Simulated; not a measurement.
Geometry relaxation, with input and output: CdPbCl4 (part 1 of 3)

System: CdPbCl4 (I222, 6 atoms in the cell).
Method: DFT, r2SCAN+rVV10, plane waves, PAW, no spin polarisation.

The structure was built on a prototype by a generator; it need not be a known phase. The geometry comes from this level: PBEsol. Figures and captions count atoms from 1; the log counts them from 0 in places.

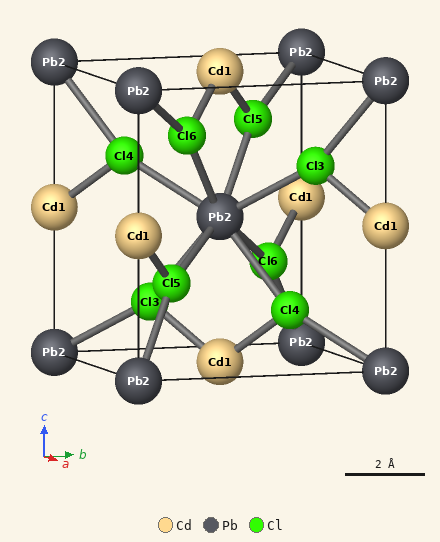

Figure 1. The input geometry (ball-and-stick view of the cell 2 times as large as that of the calculation, set on its symmetry axes, seen slightly off an axis; atoms are numbered from 1 in the order of the input). An atom can appear more than once, as a periodic image.

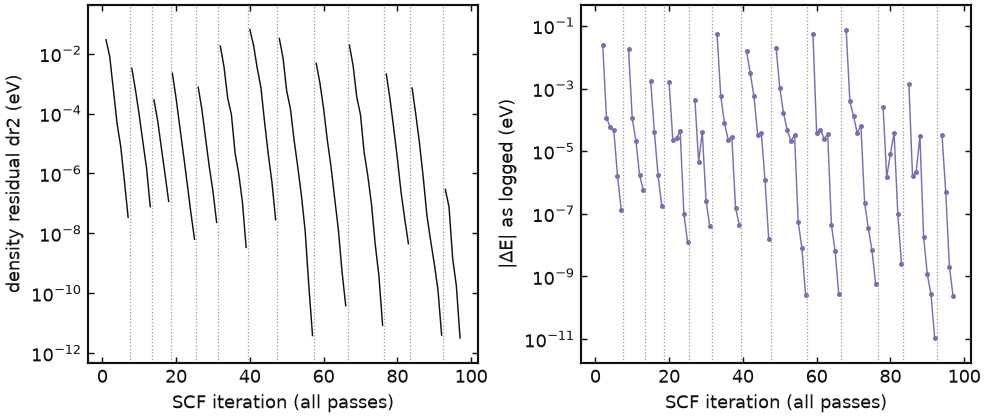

Figure 2. Convergence of the self-consistent field: density residual dr2 and size of the energy change against the SCF iteration. The dotted lines part the SCF passes of the relaxation: geometry steps, rejected trials and re-solves on a re-selected basis. The 13 passes take 5 to 10 iterations each, 97 in all.

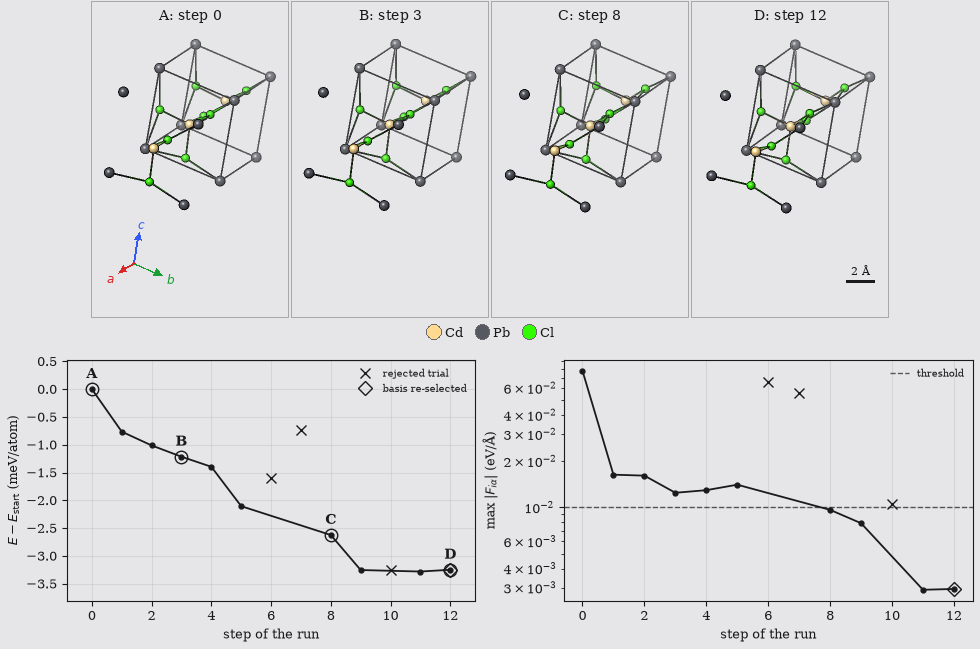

Figure 3. Frames of the relaxation (ball-and-stick view of the cell of the calculation, repeated 2 × 1 × 1, seen slightly off an axis) above the curves, on which the letters mark them (the first geometry is step 0 here and step 1 in the log).

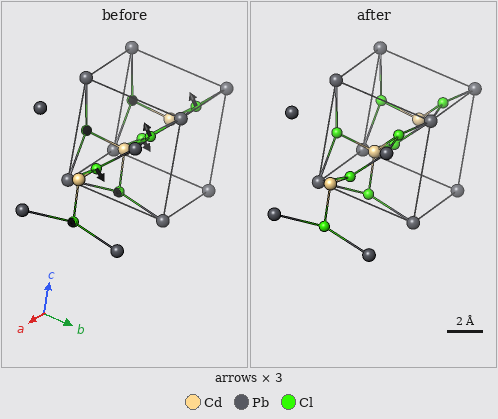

Figure 4. Before (left) and after (right) the relaxation, at one scale (ball-and-stick view of the cell of the calculation, repeated 2 × 1 × 1, seen slightly off an axis). The black arrows give the displacements (without the part carried along by the change of the cell), magnified 3 times. The largest moves relative to the cell, 0.30 Å, are those of Cl3, Cl4, Cl5 and Cl6. Cd and Pb stay in place. The drawn cell changes as follows: a = b = c 5.971 → 5.946 Å (−0.4 %), α 103.0° → 103.2°, β 113.2° → 115.6°, γ 112.4° → 109.9°; the volume changes by −1.5 %. Among the contacts that change: Pb2–Cl3 3.031 → 3.055 Å, Cd1–Cl3 2.461 → 2.483 Å. Among the angles that change: Cl3–Cd1–Cl6 111.5° → 121.3°, Cl3–Cd1–Cl5 108.1° → 99.0°, Pb2–Cl3–Pb2 159.3° → 155.9°. The space group stays I222 (No. 23). The energy falls by 3.3 meV per atom in 11 geometry steps. Largest force component: 0.078 eV/Å at the start, 0.0029 eV/Å at the end. Pressure: 0.60 GPa at the start and 0.00 GPa at the end. The line search rejected the trial steps at points 6, 7, 10 (counted from 0) and went back. A last SCF at the same geometry on a re-selected plane-wave basis shifts the energy by +0.0 meV per atom. (Atoms are counted from 1 in the order of the input.)

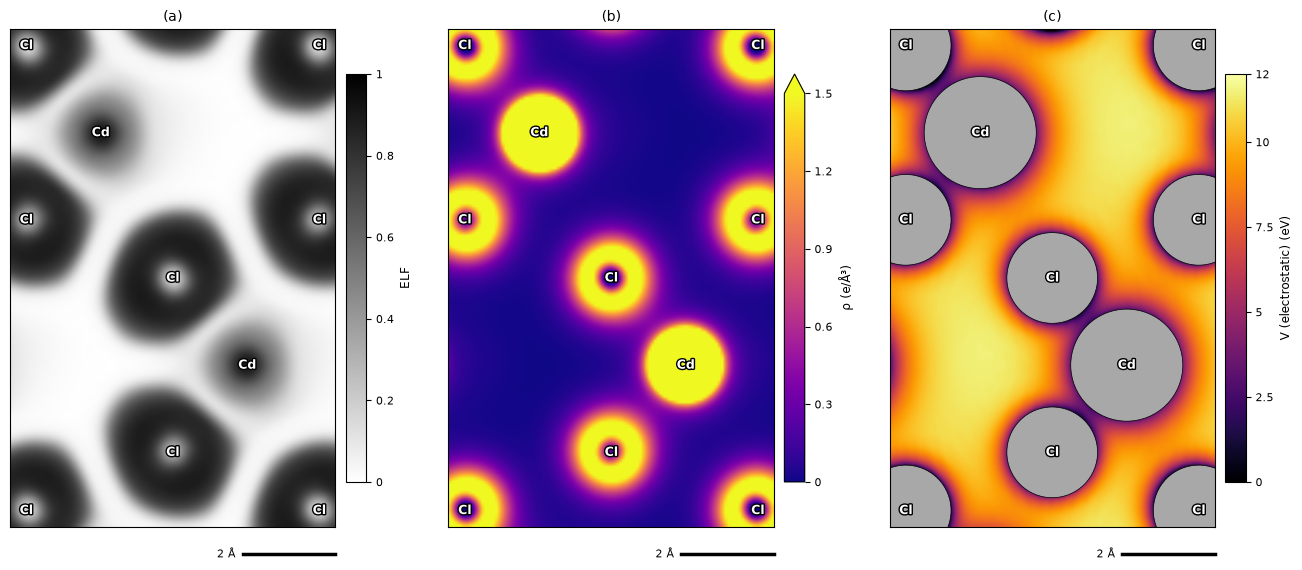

Figure 5. (a) ELF; (b) valence pseudo-density; (c) electrostatic potential (local pseudopotential plus Hartree) felt by an electron on the (011) plane of the conventional cell. Grey discs, where drawn, cover atomic cores. The section cuts through Cd and Cl sites. Cd–Cl (2.48 Å): ρ is about 0.42 e/Å³ halfway; the ELF is about 0.25 at the midpoint. Away from the nuclei the density in this plane falls to 0.008 e/Å³ at its lowest. The strong features right at Cd lie inside the PAW spheres (semicore, d or f shells) and say nothing about bonding. Outside the cores the potential energy rises away from the atoms and is highest about 2.2 Å from the nearest atoms; outside the discs it spans about 11 eV, and its zero is arbitrary. In a PAW calculation such maps are meaningful between the atoms, not at the nuclei.

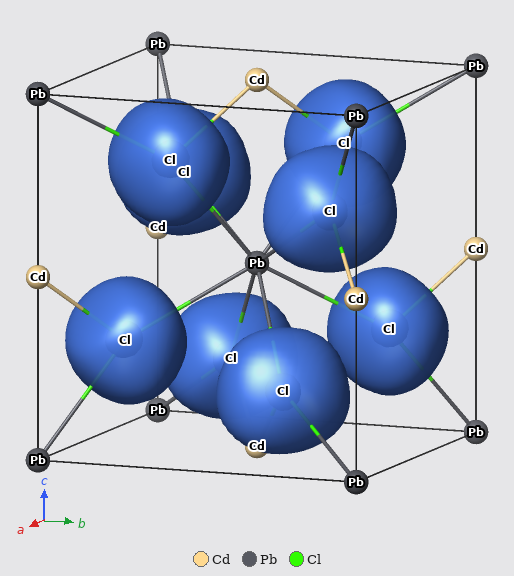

Figure 6. Isosurface of the ELF at 0.65 (blue), seen slightly off an axis. Core shells and regions of very low density are left out. Sticks mark near contacts. The outline is the cell set on symmetry axes. Values along the shortest contacts: Cd–Cl (2.48 Å): the ELF is about 0.25 at the midpoint. Pb–Cl (3.03 Å): the ELF is about 0.15 at the midpoint.

These pictures come from the run below.

Input:
```yaml
crystal:
  lattice:
    - [-3.7176495235, 3.2854266121, 3.3226743994]
    - [3.7176495235, -3.2854266121, 3.3226743994]
    - [3.7176495235, 3.2854266121, -3.3226743994]
  atoms:
    - { symbol: Cd, position: [0.0, 0.5, 0.5] }
    - { symbol: Pb, position: [0.0, 0.0, 0.0] }
    - { symbol: Cl, position: [0.5715981069, 0.4839468482, 0.4724861266] }
    - { symbol: Cl, position: [0.4284018931, 0.9008880197, 0.9123487413] }
    - { symbol: Cl, position: [0.9885392784, 0.5160531518, 0.0876512587] }
    - { symbol: Cl, position: [0.0114607216, 0.0991119803, 0.5275138734] }
kpoints:
  mp_grid: { grid: [6, 6, 6] }
hamiltonian:
  xc: r2scan
  dispersion: rvv10
scf:
  occupations: { method: fermi_dirac, width: 0.03 }
relax:
  f_tol: 0.01
  cell: {}
  max_steps: 120
output:
  write_density: true
  write_potential: true
  elf: true
  volumetric_format: npy
```

Launch command:
```bash
dft run input.yaml --threads 2 --pin off --max-ram 2211MiB --backend cpu --events-out ev --progress --plain --runs-dir out
```

Output:
```
Engine: dft, x86_64-unknown-linux-gnu
Pseudopotentials: kind: paw
Pseudopotential: Cd, paw, valence charge 20, recommended cutoff 500 eV (meta_gga), Cd.paw
Pseudopotential: Pb, paw, valence charge 14, recommended cutoff 500 eV (meta_gga), Pb.paw
Pseudopotential: Cl, paw, valence charge 7, recommended cutoff 500 eV (meta_gga), Cl.paw
Functional definition: r2SCAN+rVV10
  parameter k0 = 0.174
  parameter k1 = 0.065
  parameter a1 = 4.9479
  exchange = r2scan_x(k0 = k0, k1 = k1, a1 = a1)
  correlation = r2scan_c + rvv10(11.95, 0.0093)
Crystal: 6 atoms, lattice volume = 162.333 Å³
Basis set: ecut = 500 eV, 4067 PW (Γ), exchange–correlation on 200×200×200 points (64 copies of the dense FFT grid, shifted against one another)
Bands: 38, of which v1, the nominal top of the filled ones, is band 31 counted from 1 (30 counted from 0)
Symmetry: 4 space group operations
Space group: I222 (ITA 23), of the structure as read, at distance tolerance 5.5e-5 Å
k-points: 46 of 216 (time reversal used)
Non-local potential: Cd, projectors of the file, l = 0: 3, l = 1: 2, l = 2: 2, l = 3: 1
Non-local potential: Pb, projectors of the file, l = 0: 2, l = 1: 2, l = 2: 2, l = 3: 2
Non-local potential: Cl, projectors of the file, l = 0: 2, l = 1: 2, l = 2: 2
PAW form: soft (Blöchl's): semilocal exchange-correlation on the pseudo side does not see the compensation charge
rVV10 density: all electrons in the spheres
PAW frozen core: Cd, regenerated for the run's functional (the file was generated under x = pbe(κ = 0.804, μ = 0.2195149727645171), c = pbe(β = 0.06672455060314922))
PAW frozen core: Pb, regenerated for the run's functional (the file was generated under x = pbe(κ = 0.804, μ = 0.2195149727645171), c = pbe(β = 0.06672455060314922))
PAW frozen core: Cl, regenerated for the run's functional (the file was generated under x = pbe(κ = 0.804, μ = 0.2195149727645171), c = pbe(β = 0.06672455060314922))
PAW one-centre angular grid: Cd, 590 points (default); XC on 160 Gauss nodes
PAW one-centre angular grid: Pb, 590 points (default); XC on 160 Gauss nodes
PAW one-centre angular grid: Cl, 302 points (default); XC on 160 Gauss nodes
Initial density: superposition of atomic densities (neutral atoms: chi_scale 0, normalization atom), corrected by the library's trained network
Initial wavefunctions: pseudopotential atomic-orbital guess
Functional: x = r2scan, c = r2scan + rvv10(b = 11.95, C = 0.0093); τ floored in thin density (d = 2e-4 eV/Å³)
SCF iter   1: F=—  HF=-24523.073881 eV  |F-HF|=—  |Δ(HF+E_count)|=         —  Δρ=5.52e-3  dr2=2.93e-2  dr2_τ=2.93e-2  ethr=1.77e-3  ⟨swp⟩=8.8  Hψ=8125  notcnv=0  defer=3
preconditioner: auto → Resta (q_TF=auto, 2.324 Å⁻¹)  ε∞=3.4  [insulator: Δε(μ)=3.577 eV  Ē_g=13.879 eV  σ=0.030 eV  W_gap=1.00  n_scr=42 (ndim 8)  ℏωp=21.4 eV  f_vac=0.120  D(μ)=0.00/eV (n_scr^D=0)  ε∞_Penn≈3.4]
SCF iter   2: F=—  HF=-24523.098749 eV  |F-HF|=—  |Δ(HF+E_count)|=   2.49e-2  Δρ=2.87e-3  dr2=8.21e-3  dr2_τ=6.47e-4  ethr=4.72e-5  ⟨swp⟩=3.0  Hψ=3625  notcnv=0  defer=130
SCF iter   3: F=—  HF=-24523.098631 eV  |F-HF|=—  |Δ(HF+E_count)|=   1.18e-4  Δρ=5.68e-4  dr2=6.32e-4  dr2_τ=4.51e-5  ethr=1.32e-5  ⟨swp⟩=2.5  Hψ=2813  notcnv=0  defer=130
SCF iter   4: F=—  HF=-24523.098691 eV  |F-HF|=—  |Δ(HF+E_count)|=   5.97e-5  Δρ=1.39e-4  dr2=4.65e-5  dr2_τ=1.97e-6  ethr=1.02e-6  ⟨swp⟩=2.1  Hψ=2675  notcnv=0  defer=130
SCF iter   5: F=—  HF=-24523.098645 eV  |F-HF|=—  |Δ(HF+E_count)|=   4.65e-5  Δρ=6.16e-5  dr2=7.89e-6  dr2_τ=2.64e-7  ethr=7.50e-8  ⟨swp⟩=2.1  Hψ=2704  notcnv=0  defer=130
SCF iter   6: F=—  HF=-24523.098646 eV  |F-HF|=—  |Δ(HF+E_count)|=   1.66e-6  Δρ=1.57e-5  dr2=5.42e-7  dr2_τ=3.80e-8  ethr=1.27e-8  ⟨swp⟩=2.0  Hψ=2980  notcnv=0  defer=130
SCF iter   7: F=-24523.098646 eV  HF=-24523.098646 eV  |F-HF|=2.93e-8  |Δ(HF+E_count)|=   1.36e-7  Δρ=4.53e-6  dr2=3.41e-8  dr2_τ=2.74e-9  ethr=1.61e-10  ⟨swp⟩=8.8  Hψ=11236  notcnv=0
SCF 1 converged in 7 iterations: F = -24523.098646 eV  dr2 = 3.41e-8
  greatest PAW one-centre occupation: 1.002 electrons in one spin orbital (limit 2), on the Cd atom at site 0 (counted from 0), in its partial waves of l = 1
relax step   1: F+E_penalty+E_count = -24523.09864635 eV  Δ(F+E_penalty+E_count) = +0.000e0 eV  max|allowed force component| = 7.765e-2 eV/Å  Δτ_max = 0.0000 Å  P = +0.600 GPa  Ω = 162.333 Å³  (7 SCF iters, dr2 threshold 1.00e-7 eV, accepted)
Crystal: 6 atoms, lattice volume = 165.025 Å³
Basis set: ecut = 500 eV, 4169 PW (Γ), exchange–correlation on 200×200×200 points (64 copies of the dense FFT grid, shifted against one another)
rVV10 density: all electrons in the spheres
Initial density: handed on by an earlier stage of this run
Initial wavefunctions: those handed on with the density
iter 1 solved again at ethr=5.76e-6 eV; its pass at ethr=3.10e-3 eV (dr2=3.57e-3 eV) is discarded
```

Run time: the r2SCAN+rVV10 relaxation behind this (6 atoms in its input) took 5.2 min of wall time on 2 threads of Intel Xeon Platinum 8488C (Sapphire Rapids), with a peak memory of 1.1 GiB. The host was shared, so the time is rough. The program was a development build.
